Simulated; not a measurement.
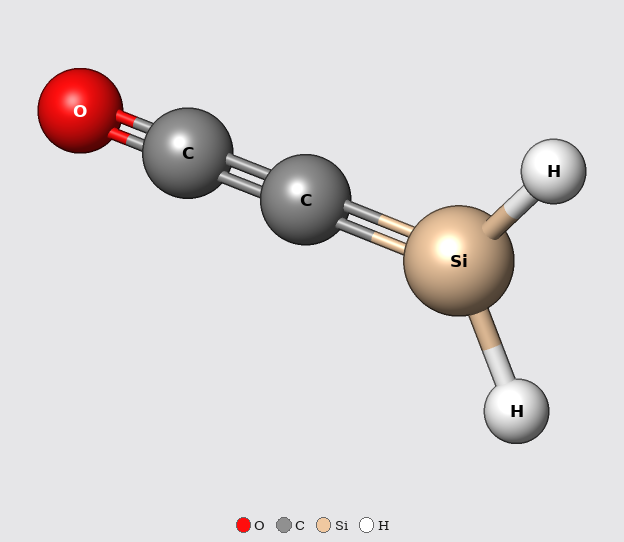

The geometry was computed by an optimisation with PBE0-D4/def2-TZVP. No frequency run is at hand to confirm it as a minimum. Properties computed with RKS PBE0-D4/def2-TZVPP.

Predict the main results.

The species is C2H2OSi (`O=C=C=[SiH2]`).
- HOMO energy (Kohn–Sham orbital): −6.94 eV
- LUMO energy (Kohn–Sham orbital): −2.87 eV
- HOMO–LUMO gap: 4.07 eV

Timing: the PBE0-D4/def2-TZVPP run behind this (6 atoms in its input) took 2 s on 2 threads of Arm Neoverse V1. The host was shared, so the time is rough. The program was a development build.
